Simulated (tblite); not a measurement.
# Run report: C6H14BN, geometry relaxation

System: C6H14BN, SMILES CN(C)B1CCCC1.
Method: GFN2-xTB geometry optimisation, gas phase (tblite 0.8.0).

It belongs to a series of runs on one base structure; here: H on B replaced by NMe2.

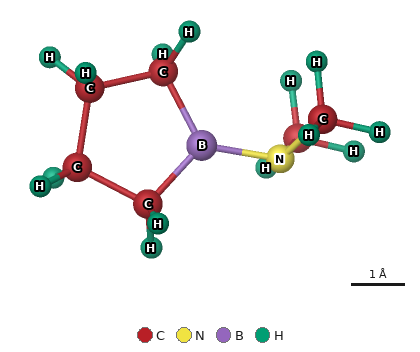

**Figure 1.** The starting structure (ball-and-stick view, seen at a tilt).

Summary

- outcome: converged
- total energy: −657.7865 eV
- hardware: 1 CPU thread, shared host
- wall time: 3.3 s
- peak memory: 0.18 GiB

The input
```
{"job": {"kind": "relax", "xc": "GFN2-xTB", "basis": "xTB"}, "charge": 0, "multiplicity": 1}
C     -2.211500    -0.962600    -0.440900
N     -1.490900     0.306000    -0.620900
C     -2.066400     1.351400     0.229700
B     -0.000800     0.115900    -0.271000
C      1.162800     0.305200    -1.286200
C      2.374700    -0.247400    -0.555200
C      2.070300    -0.233500     0.949400
C      0.564900    -0.368900     1.132500
H     -3.270300    -0.832200    -0.761800
H     -1.783100    -1.755700    -1.076800
H     -2.215300    -1.300600     0.619000
H     -2.075400     1.071200     1.305500
H     -3.130300     1.543500    -0.077000
H     -1.516900     2.309700     0.092300
H      1.282300     1.397000    -1.513300
H      0.967400    -0.262900    -2.214100
H      2.563800    -1.291900    -0.874700
H      3.286400     0.349200    -0.774700
H      2.605500    -1.055500     1.480500
H      2.408800     0.734600     1.391800
H      0.269400    -1.425900     1.306800
H      0.194400     0.272800     1.958100
```

The first line tells a small driver script what to run in tblite; the rest is the geometry in Å.

Command:
```bash
OMP_NUM_THREADS=1 python <driver script> task.json out
```

Log
```
step      E/eV     max force
  0    -656.38508    1.945
  1    -656.54200    0.699
  2    -656.59433    0.434
  3    -656.61733    0.295
  4    -656.62795    0.220
  5    -656.63407    0.183
  6    -656.64056    0.185
  7    -656.64496    0.184
  8    -656.64885    0.200
  9    -656.65181    0.146
 10    -656.65417    0.092
 11    -656.65628    0.100
 12    -656.65891    0.133
 13    -656.66231    0.176
 14    -656.66602    0.166
 15    -656.66948    0.149
 16    -656.67282    0.123
 17    -656.67616    0.140
 18    -656.67949    0.141
 19    -656.68276    0.124
 20    -656.68591    0.135
 21    -656.68909    0.152
 22    -656.69230    0.148
 23    -656.69525    0.114
 24    -656.69771    0.111
 25    -656.69977    0.106
 26    -656.70164    0.093
 27    -656.70331    0.080
 28    -656.70467    0.082
 29    -656.70580    0.075
 30    -656.70686    0.082
 31    -656.70781    0.070
 32    -656.70844    0.043
 33    -656.70880    0.037
 34    -656.70909    0.038
 35    -656.70952    0.055
 36    -656.71009    0.059
 37    -656.71066    0.055
 38    -656.71114    0.055
 39    -656.71159    0.049
 40    -656.71215    0.058
 41    -656.71289    0.066
 42    -656.71378    0.074
 43    -656.71483    0.069
 44    -656.71619    0.085
 45    -656.71805    0.130
 46    -656.72029    0.131
 47    -656.72244    0.103
 48    -656.72441    0.094
 49    -656.72665    0.119
 50    -656.72986    0.205
 51    -656.73472    0.268
 52    -656.73937    0.369
 53    -656.74990    0.336
 54    -656.76596    0.315
 55    -656.78577    0.399
 56    -656.81256    0.475
 57    -656.84648    0.416
 58    -656.89531    0.453
 59    -656.95126    0.524
 60    -656.99093    0.684
 61    -657.07982    0.808
 62    -657.16726    0.832
 63    -657.32431    0.840
 64    -657.31375    1.456
 65    -657.37235    0.717
 66    -657.41082    0.884
 67    -657.48704    0.396
 68    -657.52863    0.451
 69    -657.58704    0.446
 70    -657.62069    0.408
 71    -657.64355    0.435
 72    -657.66287    0.301
 73    -657.67519    0.283
 74    -657.68733    0.306
 75    -657.70311    0.308
 76    -657.71921    0.297
 77    -657.73016    0.233
 78    -657.73849    0.197
 79    -657.74502    0.159
 80    -657.74956    0.139
 81    -657.75236    0.106
 82    -657.75445    0.101
 83    -657.75610    0.078
 84    -657.75753    0.079
 85    -657.75871    0.072
 86    -657.75992    0.076
 87    -657.76136    0.073
 88    -657.76311    0.091
 89    -657.76486    0.082
 90    -657.76629    0.076
 91    -657.76741    0.065
 92    -657.76839    0.084
 93    -657.76934    0.072
 94    -657.77025    0.065
 95    -657.77100    0.055
 96    -657.77155    0.054
 97    -657.77199    0.050
 98    -657.77249    0.057
 99    -657.77320    0.059
100    -657.77409    0.058
101    -657.77494    0.071
102    -657.77567    0.067
103    -657.77636    0.056
104    -657.77715    0.063
105    -657.77798    0.074
106    -657.77873    0.092
107    -657.77934    0.084
108    -657.77995    0.059
109    -657.78064    0.055
110    -657.78140    0.054
111    -657.78197    0.048
112    -657.78238    0.048
113    -657.78270    0.042
114    -657.78303    0.028
115    -657.78324    0.029
116    -657.78338    0.025
117    -657.78349    0.023
118    -657.78362    0.025
119    -657.78378    0.031
120    -657.78395    0.038
121    -657.78414    0.039
122    -657.78436    0.036
123    -657.78460    0.038
124    -657.78485    0.039
125    -657.78511    0.036
126    -657.78537    0.036
127    -657.78567    0.034
128    -657.78595    0.046
129    -657.78615    0.032
130    -657.78629    0.025
131    -657.78639    0.023
132    -657.78646    0.016
133    -657.78650    0.011
134    -657.78652    0.009
```

Trajectory as extended XYZ (Å, eV, eV/Å), 5 of the 135 frames kept, from step=0 to step=134
```
22
Properties=species:S:1:pos:R:3:forces:R:3 step=0 energy=-656.38508
C    -2.2115   -0.9626   -0.4409   -0.4480   0.1500  -0.1730
N    -1.4909    0.3060   -0.6209    0.9990  -0.3620   0.8870
C    -2.0664    1.3514    0.2297   -0.5860   0.3450  -0.3170
B    -0.0008    0.1159   -0.2710   -1.9330   0.0480  -0.2060
C     1.1628    0.3052   -1.2862   -0.3100   0.3940  -0.4100
C     2.3747   -0.2474   -0.5552    1.1000  -0.2210  -0.0630
C     2.0703   -0.2335    0.9494    0.8630   0.0300   0.8290
C     0.5649   -0.3689    1.1325   -0.6220   0.1970  -0.2190
H    -3.2703   -0.8322   -0.7618    0.5870   0.0410   0.2060
H    -1.7831   -1.7557   -1.0768    0.0060   0.4480   0.3160
H    -2.2153   -1.3006    0.6190   -0.0050   0.0500  -0.4000
H    -2.0754    1.0712    1.3055    0.0380   0.1930  -0.3460
H    -3.1303    1.5435   -0.0770    0.8030  -0.2440   0.1740
H    -1.5169    2.3097    0.0923   -0.2340  -0.7540   0.1200
H     1.2823    1.3970   -1.5133   -0.0410  -0.9590  -0.1120
H     0.9674   -0.2629   -2.2141    0.2080   0.6470   0.1850
H     2.5638   -1.2919   -0.8747   -0.0600   0.5030   0.1060
H     3.2864    0.3492   -0.7747   -0.3850  -0.4680   0.1230
H     2.6055   -1.0555    1.4805   -0.1550   0.6230  -0.3400
H     2.4088    0.7346    1.3918   -0.1760  -0.6480  -0.2910
H     0.2694   -1.4259    1.3068    0.1590   0.6570   0.1430
H     0.1944    0.2728    1.9581    0.1930  -0.6710  -0.2120
22
Properties=species:S:1:pos:R:3:forces:R:3 step=34 energy=-656.70909
C    -2.2705   -0.9382   -0.4849    0.0160  -0.0040   0.0010
N    -1.4618    0.2641   -0.4731   -0.0190   0.0010   0.0120
C    -2.1160    1.3467    0.2339    0.0170  -0.0060   0.0200
B    -0.0391    0.0678   -0.1837   -0.0060   0.0100  -0.0170
C     1.1257    0.2789   -1.2325   -0.0110  -0.0070   0.0010
C     2.3684   -0.3248   -0.5635   -0.0030  -0.0010   0.0000
C     2.1515   -0.1418    0.9406   -0.0190   0.0020   0.0110
C     0.6534   -0.3849    1.1768   -0.0270   0.0120  -0.0190
H    -3.2481   -0.7053   -0.9149    0.0170  -0.0220   0.0000
H    -1.7875   -1.6931   -1.1024    0.0190   0.0090  -0.0100
H    -2.4255   -1.3606    0.5216   -0.0220   0.0050  -0.0110
H    -2.2447    1.1525    1.3105   -0.0240  -0.0150   0.0020
H    -3.1022    1.5086   -0.2088    0.0160   0.0140   0.0290
H    -1.5302    2.2565    0.1159    0.0200  -0.0030   0.0080
H     1.2693    1.3572   -1.3523   -0.0070   0.0000  -0.0120
H     0.9609   -0.1135   -2.2346    0.0030  -0.0090  -0.0050
H     2.4242   -1.3899   -0.7948   -0.0070  -0.0200  -0.0100
H     3.2946    0.1426   -0.8970    0.0340  -0.0090  -0.0140
H     2.7817   -0.8124    1.5248    0.0280   0.0010   0.0220
H     2.3990    0.8839    1.2192   -0.0010   0.0230   0.0090
H     0.4808   -1.4594    1.3009   -0.0140   0.0100  -0.0050
H     0.3057    0.0844    2.0973   -0.0080   0.0090  -0.0100
22
Properties=species:S:1:pos:R:3:forces:R:3 step=67 energy=-657.48704
C    -2.2562   -0.5193   -1.0953    0.1470   0.2560  -0.0090
N    -1.4077    0.2447   -0.1903   -0.1030  -0.2140   0.2580
C    -2.2460    0.8268    0.8456   -0.0340  -0.2500   0.1340
B    -0.0201    0.1550   -0.0865   -0.0400  -0.1830  -0.0110
C     1.0391   -0.1981   -1.2301   -0.1240  -0.0630  -0.1150
C     2.3228   -0.6079   -0.4776   -0.0210   0.1410  -0.1190
C     2.2945    0.2193    0.8087    0.0120   0.0050  -0.0620
C     0.8290    0.1945    1.2660   -0.0560   0.0450   0.0360
H    -2.8569    0.1161   -1.7595    0.0850   0.0820   0.1560
H    -1.6585   -1.1775   -1.7162    0.0760  -0.0460   0.0240
H    -2.9473   -1.1138   -0.4785    0.1310  -0.0250  -0.2730
H    -2.7182    0.0206    1.4408    0.0970   0.3260  -0.0710
H    -3.0368    1.3906    0.3437   -0.0500   0.1040   0.1840
H    -1.6997    1.4895    1.5247   -0.0060  -0.2320  -0.3210
H     1.2136    0.7385   -1.7878    0.1220  -0.2560   0.1620
H     0.7609   -0.9360   -1.9859    0.0100  -0.0300   0.0840
H     2.3385   -1.6737   -0.2286   -0.2630   0.0740  -0.0900
H     3.2168   -0.4096   -1.0724    0.0350   0.0280   0.0300
H     3.0005   -0.1366    1.5647   -0.1170  -0.0980  -0.0480
H     2.5882    1.2395    0.5508   -0.1130   0.0880   0.1110
H     0.5902   -0.7808    1.7223    0.2590   0.1540   0.0270
H     0.6427    0.9377    2.0404   -0.0470   0.0950  -0.0850
22
Properties=species:S:1:pos:R:3:forces:R:3 step=100 energy=-657.77409
C    -2.1779   -0.2546   -1.2693    0.0090   0.0170   0.0180
N    -1.4202    0.0848   -0.0834   -0.0170  -0.0280   0.0040
C    -2.2796    0.5091    1.0021    0.0080  -0.0010  -0.0080
B    -0.0427    0.0138   -0.0047   -0.0100  -0.0110  -0.0390
C     0.9598   -0.4212   -1.1674    0.0140  -0.0160  -0.0540
C     2.2795   -0.6771   -0.4254   -0.0190  -0.0020  -0.0150
C     2.2943    0.3395    0.7153    0.0020  -0.0060   0.0060
C     0.8575    0.3692    1.2622    0.0240   0.0430   0.0120
H    -2.6277    0.6444   -1.7031   -0.0180  -0.0050  -0.0210
H    -1.5296   -0.7152   -2.0095   -0.0140   0.0420   0.0230
H    -2.9829   -0.9521   -1.0229   -0.0060  -0.0240   0.0210
H    -2.8593   -0.3332    1.3962    0.0020   0.0010  -0.0570
H    -2.9822    1.2731    0.6546    0.0220  -0.0080  -0.0010
H    -1.6848    0.9225    1.8108    0.0270  -0.0040  -0.0040
H     1.1021    0.4123   -1.8620   -0.0080   0.0020   0.0030
H     0.6804   -1.2816   -1.7779   -0.0120  -0.0180   0.0420
H     2.2731   -1.6870   -0.0115   -0.0160  -0.0250   0.0150
H     3.1544   -0.5859   -1.0721    0.0000   0.0190   0.0120
H     3.0294    0.0880    1.4807    0.0260   0.0000   0.0010
H     2.5502    1.3203    0.3093   -0.0090   0.0220   0.0210
H     0.7508   -0.3817    2.0488   -0.0050  -0.0320  -0.0170
H     0.6450    1.3318    1.7283    0.0000   0.0320   0.0360
22
Properties=species:S:1:pos:R:3:forces:R:3 step=134 energy=-657.78652
C    -2.1847   -0.2441   -1.2697    0.0040   0.0010  -0.0070
N    -1.4170    0.0929   -0.0917   -0.0010  -0.0010   0.0020
C    -2.2707    0.5197    0.9948   -0.0020   0.0000   0.0000
B    -0.0405    0.0138   -0.0097   -0.0010  -0.0010   0.0030
C     0.9588   -0.4672   -1.1574    0.0020  -0.0010   0.0000
C     2.2867   -0.6732   -0.4130    0.0050   0.0030   0.0030
C     2.2896    0.3690    0.7052   -0.0010   0.0010   0.0000
C     0.8568    0.3774    1.2597   -0.0010   0.0010   0.0010
H    -2.7770    0.6162   -1.5978   -0.0010   0.0000   0.0000
H    -1.5206   -0.5385   -2.0761    0.0060  -0.0030   0.0000
H    -2.8731   -1.0688   -1.0576   -0.0020   0.0020   0.0040
H    -2.9748   -0.2749    1.2628    0.0030   0.0040  -0.0040
H    -2.8499    1.4018    0.7025    0.0010  -0.0010   0.0080
H    -1.6702    0.7633    1.8657   -0.0080   0.0030  -0.0020
H     1.0870    0.3190   -1.9068   -0.0060   0.0000  -0.0020
H     0.6733   -1.3699   -1.6991   -0.0010  -0.0030  -0.0030
H     2.3030   -1.6728    0.0266   -0.0040  -0.0030   0.0030
H     3.1576   -0.5771   -1.0637    0.0030  -0.0010  -0.0030
H     3.0383    0.1497    1.4686    0.0010   0.0000  -0.0060
H     2.5175    1.3492    0.2806    0.0010   0.0010   0.0010
H     0.7629   -0.3945    2.0287    0.0030  -0.0040  -0.0020
H     0.6364    1.3284    1.7467   -0.0040   0.0020   0.0030
```

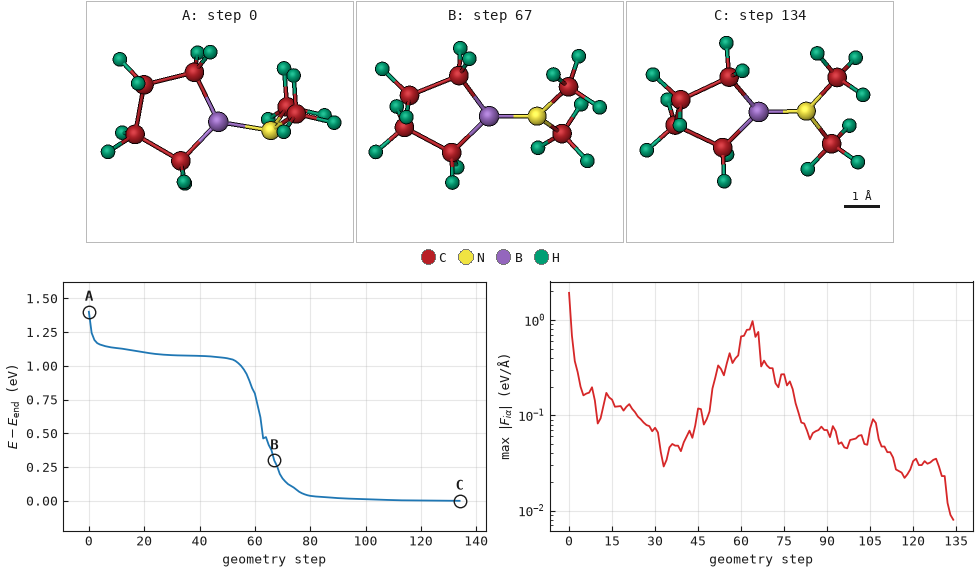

**Figure 2.** Frames of the relaxation (ball-and-stick view, seen at a tilt) above the curves, on which the letters mark them (steps are counted from 0).

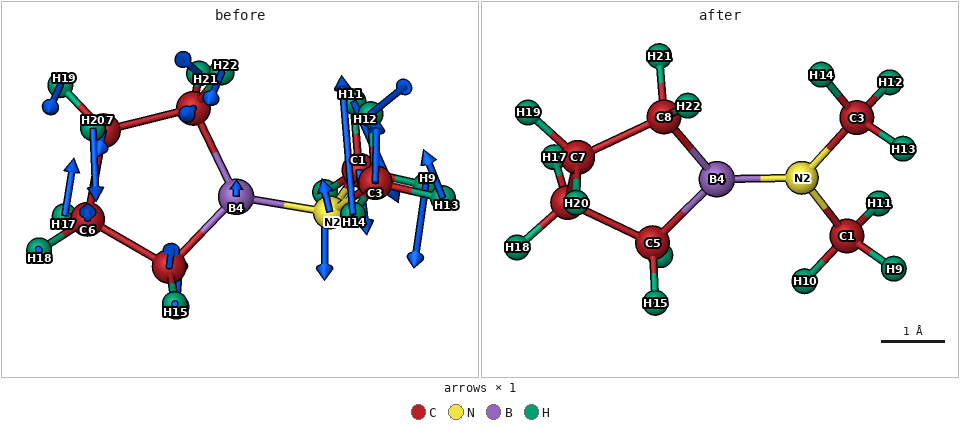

**Figure 3.** Before (left) and after (right) the relaxation, at one scale (ball-and-stick view, seen at a tilt). The blue arrows give the displacements, at true length. After 134 geometry steps the energy has fallen by 1.401 eV. Largest force component: 1.9 eV/Å at the start, 0.008 eV/Å at the end. The atom that moves furthest after the best rigid fit is H14 (2.42 Å). Largest moves by element: H 2.42 Å, C 1.19 Å, N 0.57 Å, B 0.28 Å. Distances before and after: N2–B4 1.542 → 1.381 Å, B4–C5 1.556 → 1.596 Å, C3–H13 1.124 → 1.095 Å, C1–N2 1.470 → 1.446 Å. Among the angles that change: C1–N2–B4 109.8° → 124.3°, B4–C5–H16 110.7° → 116.3°, H15–C5–H16 110.4° → 106.6°. (Atoms are counted from 1 in the order of the input.)

Hardware used: one thread of Intel Xeon at 2.5 GHz. The machine was shared with other jobs.
